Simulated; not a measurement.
**Eu: single-point calculation**

System: Eu (Fm-3m, 1 atom in the cell).
Method: DFT, PBE, PAW with the program's default frozen-core files, scalar-relativistic, spin-polarised.

Its volume is 1.03 times that of the source entry. It belongs to a series of runs on one base structure; here: volume scaled by 1.03, to set the pressure. Figures and captions count atoms from 1; the log counts them from 0 in places.

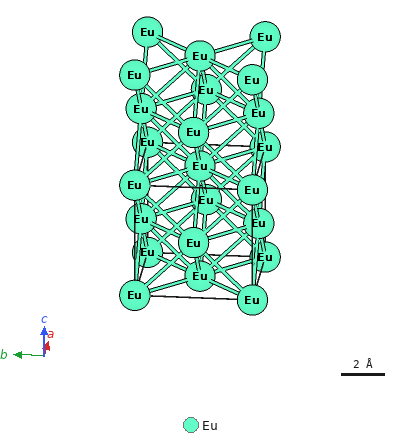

Figure 1. The structure (ball-and-stick view of the cell 4 times as large as that of the calculation, set on its symmetry axes, repeated 1 × 1 × 2, seen at an oblique angle). An atom can appear more than once, as a periodic image. Near neighbours in the periodic cell (some may lie outside the picture): Eu has 12 Eu at 3.93 Å.

Input
```yaml
crystal:
  lattice:
    - [0.0, 2.7765587861, 2.7765587861]
    - [2.7765587861, 0.0, 2.7765587861]
    - [2.7765587861, 2.7765587861, 0.0]
  atoms:
    - { symbol: Eu, position: [0.0, 0.0, 0.0], spin: 7.0 }
magnetization:
  spin_polarized: true
kpoints:
  mp_grid: { grid: [12, 12, 12] }
scf:
  occupations: { method: fermi_dirac, width: 0.1 }
hamiltonian:
  xc: pbe
  pseudopotentials: { kind: paw }
output:
  forces: true
  stress: true
  eigenvalues: true
  write_density: true
  write_potential: true
  elf: true
  volumetric_format: npy
```

Run on 2 threads of Intel Xeon (Granite Rapids), 32 GiB of memory available, shared host.

Launched with:
```bash
dft run input.yaml --threads 2 --pin off --max-ram 7168MiB --backend cpu --events-out ev --progress --plain --runs-dir out
```

What the program printed
```
Engine: dft, x86_64-unknown-linux-gnu
Pseudopotentials: kind: paw
Pseudopotential: Eu, paw, valence charge 17, recommended cutoff 420 eV (normal), Eu.paw
Functional definition: PBE
  parameter kappa = 0.804
  parameter beta = 0.06672455060314922
  exchange = pbe_x(kappa = kappa, mu = beta*pi^2/3)
  correlation = pbe_c(beta = beta)
Crystal: 1 atoms, lattice volume = 42.811 Å³
Basis set: ecut = 420 eV, 869 PW (Γ), exchange–correlation on 54×54×54 points (8 copies of the dense FFT grid, shifted against one another)
Bands: 16, of which v1, the nominal top of the filled ones, is band 9 counted from 1 (8 counted from 0)
Symmetry: 48 space group operations
Space group: Fm-3m (ITA 225), of the structure as read, at distance tolerance 3.5e-5 Å
Magnetic group: BNS 225.116 (UNI 1618), of the structure as read, at distance tolerance 3.5e-5 Å
k-points: 72 of 1728
Non-local potential: Eu, projectors of the file, l = 0: 3, l = 1: 2, l = 2: 2, l = 3: 3
PAW form: soft (Blöchl's): semilocal exchange-correlation on the pseudo side does not see the compensation charge
PAW one-centre angular grid: Eu, 590 points (default); XC on 64 Gauss nodes
Initial density: superposition of atomic densities (chi_scale 0.1, normalization cell)
Starting moments: Σ|m| = 7 μB on 1 of 1 site
Initial wavefunctions: pseudopotential atomic-orbital guess
Functional: x = pbe(κ = 0.804, μ = 0.2195149727645171), c = pbe(β = 0.06672455060314922)
iter 1 solved again at ethr=1.51e-3 eV; its pass at ethr=3.10e-3 eV (dr2=2.57e-1 eV) is discarded
SCF iter   1: F=—  HF=-8765.639172 eV  |F-HF|=—  |Δ(HF+E_count)|=         —  Δρ=4.40e-2 (↑4.40e-2 ↓1.92e-2)  dr2=2.59e-1  dr2_m=3.74e-1  M=7.226 μB ∫|m|=7.226 μB  β_m=0.30  ethr=1.51e-3  ⟨swp⟩=1.0  Hψ=13733  notcnv=0
Mixer restart at iter 1: flushing history
preconditioner: auto → Kerker (q_TF=auto, 2.339 Å⁻¹)  [metal: Δε(μ)=0.050 eV  Ē_g=11.657 eV  σ=0.100 eV  W_gap=0.12  n_scr=14 (ndim 8)  ℏωp=22.0 eV  f_vac=0.000  D(μ)=3.93/eV (n_scr^D=58)]
spin=Collinear: Kerker preconditioning applied to the charge; magnetization (m = ρ↑ − ρ↓) channel mixes plain (no charge-response kernel on spin).
SCF iter   2: F=—  HF=-8765.909712 eV  |F-HF|=—  |Δ(HF+E_count)|=   2.71e-1  Δρ=2.75e-2 (↑2.75e-2 ↓1.35e-2)  dr2=8.34e-2  dr2_m=1.58e-1  M=7.237 μB ∫|m|=7.237 μB  β_m=0.47  ethr=1.51e-3  ⟨swp⟩=3.0  Hψ=4592  notcnv=0
SCF iter   3: F=—  HF=-8766.267847 eV  |F-HF|=—  |Δ(HF+E_count)|=   3.58e-1  Δρ=1.51e-2 (↑1.51e-2 ↓4.29e-3)  dr2=5.39e-2  dr2_m=3.41e-2  M=7.310 μB ∫|m|=7.310 μB  β_m=0.70  ethr=4.90e-4  ⟨swp⟩=2.5  Hψ=5224  notcnv=0
SCF iter   4: F=—  HF=-8766.488848 eV  |F-HF|=—  |Δ(HF+E_count)|=   2.21e-1  Δρ=5.31e-3 (↑5.31e-3 ↓2.70e-3)  dr2=2.91e-2  dr2_m=1.73e-3  M=7.425 μB ∫|m|=7.425 μB  β_m=0.85  ethr=3.17e-4  ⟨swp⟩=2.8  Hψ=5255  notcnv=0
SCF iter   5: F=—  HF=-8766.522348 eV  |F-HF|=—  |Δ(HF+E_count)|=   3.35e-2  Δρ=8.57e-4 (↑8.34e-4 ↓8.57e-4)  dr2=1.85e-3  dr2_m=2.61e-5  M=7.479 μB ∫|m|=7.479 μB  β_m=0.93  ethr=1.71e-4  ⟨swp⟩=2.3  Hψ=5345  notcnv=0
SCF iter   6: F=—  HF=-8766.522612 eV  |F-HF|=—  |Δ(HF+E_count)|=   2.64e-4  Δρ=4.70e-4 (↑4.70e-4 ↓2.73e-4)  dr2=2.24e-4  dr2_m=2.81e-5  M=7.471 μB ∫|m|=7.471 μB  β_m=0.96  ethr=1.09e-5  ⟨swp⟩=2.3  Hψ=3729  notcnv=0
SCF iter   7: F=—  HF=-8766.522645 eV  |F-HF|=—  |Δ(HF+E_count)|=   3.28e-5  Δρ=6.22e-5 (↑5.00e-5 ↓6.22e-5)  dr2=1.35e-6  dr2_m=9.17e-7  M=7.474 μB ∫|m|=7.474 μB  β_m=0.98  ethr=1.32e-6  ⟨swp⟩=2.0  Hψ=3394  notcnv=0
SCF iter   8: F=—  HF=-8766.519864 eV  |F-HF|=—  |Δ(HF+E_count)|=   2.78e-3  Δρ=3.76e-5 (↑3.76e-5 ↓1.34e-5)  dr2=3.84e-7  dr2_m=2.01e-7  M=7.477 μB ∫|m|=7.477 μB  β_m=0.99  ethr=7.93e-9  ⟨swp⟩=2.0  Hψ=3655  notcnv=0
SCF iter   9: F=—  HF=-8766.519865 eV  |F-HF|=—  |Δ(HF+E_count)|=   1.87e-6  Δρ=7.30e-6 (↑7.30e-6 ↓6.19e-6)  dr2=1.05e-8  dr2_m=1.64e-8  M=7.477 μB ∫|m|=7.477 μB  β_m=1.00  ethr=2.26e-9  ⟨swp⟩=2.0  Hψ=3601  notcnv=0
SCF iter  10: F=—  HF=-8766.519866 eV  |F-HF|=—  |Δ(HF+E_count)|=   1.39e-7  Δρ=2.10e-6 (↑2.10e-6 ↓1.43e-6)  dr2=3.44e-9  dr2_m=6.66e-10  M=7.478 μB ∫|m|=7.478 μB  β_m=1.00  ethr=6.19e-11  ⟨swp⟩=2.3  Hψ=3628  notcnv=0
SCF iter  11: F=-8766.519866 eV  HF=-8766.519866 eV  |F-HF|=1.42e-10  |Δ(HF+E_count)|=   6.80e-9  Δρ=8.54e-7 (↑8.54e-7 ↓4.77e-7)  dr2=5.19e-10  dr2_m=8.31e-11  M=7.478 μB ∫|m|=7.478 μB  ethr=2.02e-11  ⟨swp⟩=5.9  Hψ=12008  notcnv=0
SCF 1 converged in 11 iterations: F = -8766.519866 eV  dr2 = 5.19e-10
  greatest PAW one-centre occupation: 1.001 electrons in one spin orbital (limit 2), on the Eu atom at site 0 (counted from 0), in its partial waves of l = 0
```

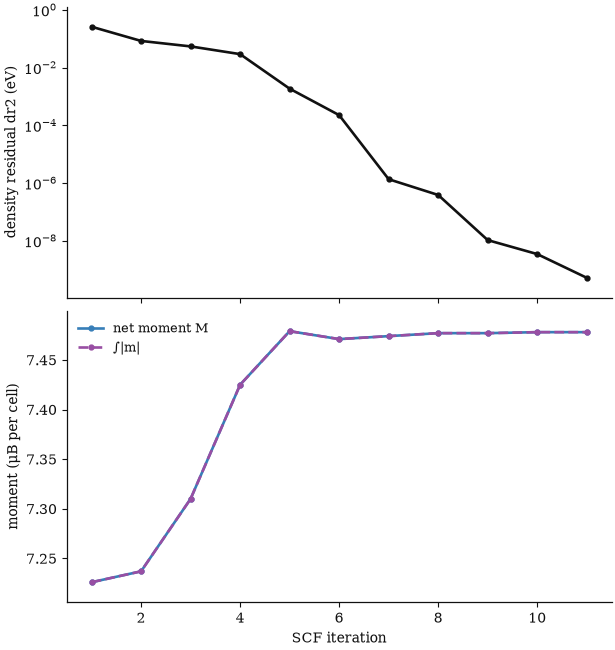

Figure 2. Convergence of the self-consistent field: density residual dr2 and magnetic moment against the SCF iteration. The residual falls at every step. The net moment goes from 7.2 to 7.5 μB per cell.

```
SCF converged after 11 iterations
Magnetization: 7.4777 μB (12.2388 up, 4.7612 down)
Absolute magnetization: 7.4777 μB (∫|ρ↑−ρ↓|, with the PAW one-centre terms)
Spin contamination: 0.0047 ħ² per cell (⟨S²⟩ above its minimum at these occupations)
Per-site moments (μB) at R_I (Å): [(7.161395234919708, 1.6197419254618788)]
Free energy (F): -8766.519866 eV
Harris-Foulkes:  -8766.519866 eV  (|F-HF|=1.42e-10)
Internal energy: -8766.447046 eV  (E = F + TS)
E sigma→0 (E₀):  -8766.483456 eV
Entropy (-TS):   -0.072819 eV (-72.819 meV/atom)
Fermi energy:    8.898174 eV
--- Per-component energies (eV) ---
  E_band       = -49.864017
  E_kinetic    = 350.926827
  E_local      = -2165.582695  (includes V_loc(G=0)·N_el)
  E_nonlocal   = 472.023258
  E_hartree    = 858.005784
  E_xc         = -176.832305
  E_vxc        = -202.301425  (∫ρ·V_xc dr)
  E_paw        = -6387.043715  (= ΣΔE_a)
  E_vpaw       = -220.940497  (= ΣTr[D̂ρ^β])
  E_aug_tail   = -0.000000  (compensation charges beyond the density's cutoff)
  E_ewald      = -1717.944201
  E_smearing   = -0.072819  (= −TS)
  E_closure    = 0.000000  (closes the sum)
  Σ components = -8766.519866   (vs F -8766.519866, Δ=0.00e0)
--- Forces (eV/Å), atoms counted from 1 ---
  atom   1  Eu     0.00000000    -0.00000000     0.00000000
  max |Σ_I F_I| component: 1.40e-31 eV/Å
--- Stress (GPa, compression-positive) ---
       -0.406893      -0.000000      -0.000000
       -0.000000      -0.406893      -0.000000
        0.000000       0.000000      -0.406893
  P = ⅓ Tr σ = -0.4069 GPa (-4.069 kbar)
--- Band table (eV; the first three rows and the last of 144) ---
  k-point 0 ↑: bands = ["-32.7206", "-11.2772", "-11.2772", "-11.2772", "4.5357", "8.2411", "8.3479", "8.3479", "8.3479", "8.4636", "8.4636", "8.4636", "10.6810", "10.6810", "10.6810", "12.5604"]
  k-point 1 ↑: bands = ["-32.7186", "-11.3065", "-11.2810", "-11.2810", "4.6847", "8.2408", "8.3438", "8.3528", "8.3528", "8.4498", "8.4498", "8.4640", "10.5260", "10.7614", "10.7614", "12.4834"]
  k-point 2 ↑: bands = ["-32.7132", "-11.3856", "-11.2914", "-11.2914", "5.1086", "8.2423", "8.3328", "8.3658", "8.3658", "8.4185", "8.4185", "8.4649", "10.1642", "10.9194", "10.9194", "12.3834"]
  k-point 71 ↓: bands = ["-29.5318", "-9.1874", "-9.1874", "-9.0410", "9.2107", "10.3077", "10.3077", "11.7659", "12.9622", "12.9622", "13.1561", "13.1928", "13.1972", "13.1972", "13.6208", "15.8005"]
```

File rho_z.tsv
```
# z_ang	rho[e/angstrom^3]	rho_spin[e/angstrom^3]
# format = dft-planar-average/11
# lattice	0.000000000	2.776558786	2.776558786
# lattice	2.776558786	0.000000000	2.776558786
# lattice	2.776558786	2.776558786	0.000000000
# sites	1
# site	63	0.000000000	0.000000000	0.000000000
0.000000	1.115722e0	6.954552e-1
0.145431	1.066278e0	6.396910e-1
0.290863	9.343546e-1	4.993320e-1
0.436294	7.586392e-1	3.346853e-1
0.581725	5.787613e-1	1.983877e-1
0.727157	4.208953e-1	1.105657e-1
0.872588	2.962107e-1	6.356316e-2
1.018020	2.057674e-1	4.066361e-2
1.163451	1.451428e-1	2.922822e-2
1.308882	1.074064e-1	2.305628e-2
1.454314	8.536369e-2	1.965538e-2
1.599745	7.315496e-2	1.786528e-2
1.745176	6.683453e-2	1.698754e-2
1.890608	6.416030e-2	1.662612e-2
2.036039	6.416030e-2	1.662612e-2
2.181471	6.683453e-2	1.698754e-2
2.326902	7.315496e-2	1.786528e-2
2.472333	8.536369e-2	1.965538e-2
2.617765	1.074064e-1	2.305628e-2
2.763196	1.451428e-1	2.922822e-2
2.908627	2.057674e-1	4.066361e-2
3.054059	2.962107e-1	6.356316e-2
3.199490	4.208953e-1	1.105657e-1
3.344922	5.787613e-1	1.983877e-1
3.490353	7.586392e-1	3.346853e-1
3.635784	9.343546e-1	4.993320e-1
3.781216	1.066278e0	6.396910e-1
```

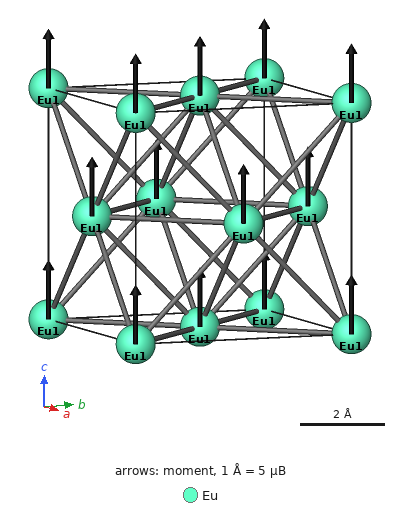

Figure 3. Magnetic moments of the sites as black arrows (ball-and-stick view of the cell 4 times as large as that of the calculation, set on its symmetry axes, seen slightly off an axis; atoms are numbered from 1 in the order of the input); small moments hardly show. The run is collinear, so the axis drawn is arbitrary. Site moments: Eu1 (7.16 μB). They are counted near the atoms and needn't add up to the moment of the cell.

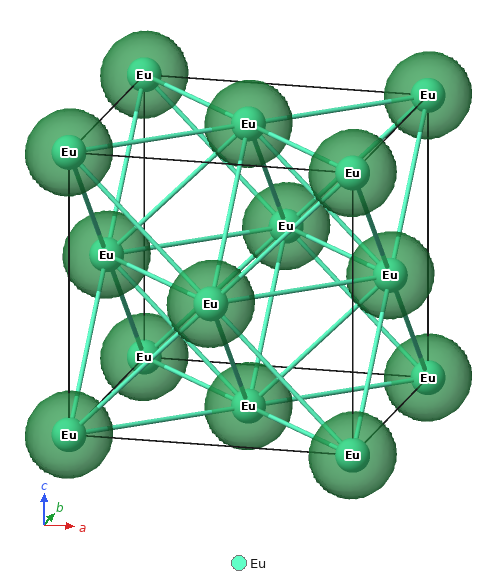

Figure 4. Isosurfaces of the magnetisation density (up minus down) at +0.4 (green) and −0.4 e/Å³ (red), seen slightly off an axis. Sticks mark near contacts. The outline is the cell set on symmetry axes. The cell of the calculation (1 atoms) carries 7.5 μB net. Only one sign reaches the isovalue. In a PAW calculation such maps are meaningful between the atoms, not at the nuclei.

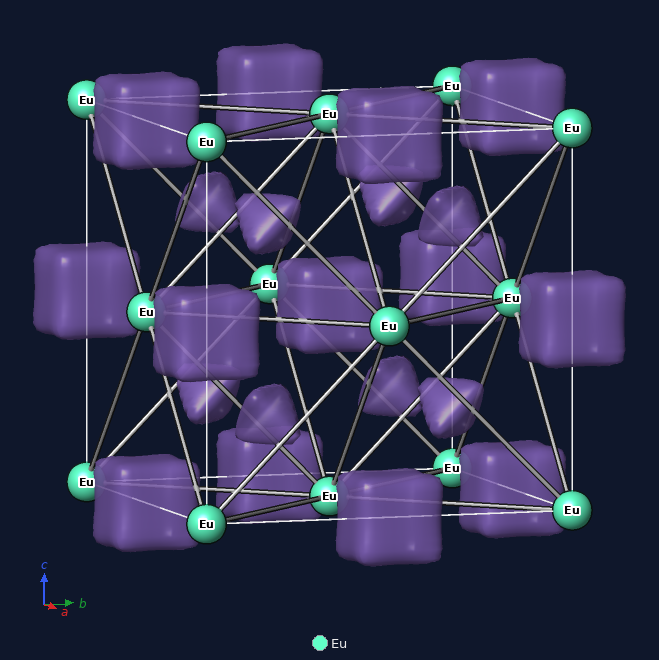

Figure 5. Isosurface of the electron localisation function at 0.45 (purple), seen slightly off an axis. Core shells and regions of very low density are left out. Sticks mark near contacts. The outline is the cell set on symmetry axes. Profiles from the grid: Eu–Eu (3.93 Å): the ELF is about 0.20 at the midpoint; no localised pair between them.

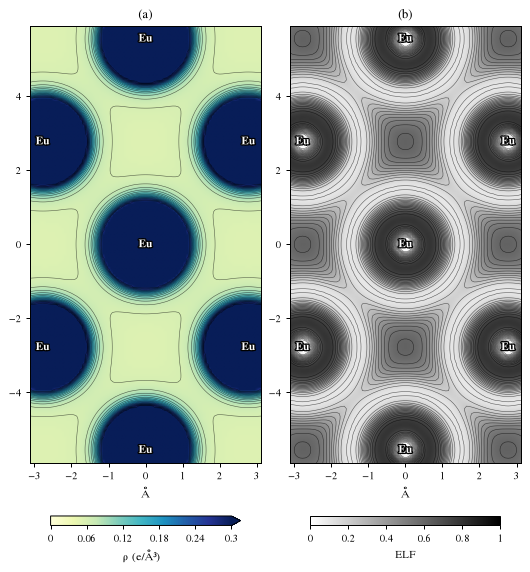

Figure 6. (a) valence pseudo-density; (b) ELF on the (010) plane of the conventional cell. The section cuts through Eu sites. Eu–Eu (3.93 Å): the density is about 0.06 e/Å³ at the midpoint; the ELF is about 0.20 at the midpoint; no localised pair between them. Away from the nuclei the density in this plane falls to 0.05 e/Å³ at its lowest. 5. The strong features right at Eu lie inside the PAW spheres (semicore, d or f shells) and say nothing about bonding.

Key numbers

| quantity | value |
| --- | --- |
| outcome | converged |
| space group (tolerance 0.01 Å) | Fm-3m (225) |
| electrons treated | 17 |
| free energy | −8766.5199 eV |
| Fermi energy | 8.898 eV |
| net moment of the cell | 7.48 μB |
| integrated absolute moment | 7.48 μB |
| pressure | −0.41 GPa |
| largest force (length of the vector) | under 0.001 eV/Å |
| wall time | 2.9 s (CPU time 5.1 s) |
| peak memory | 0.46 GiB |
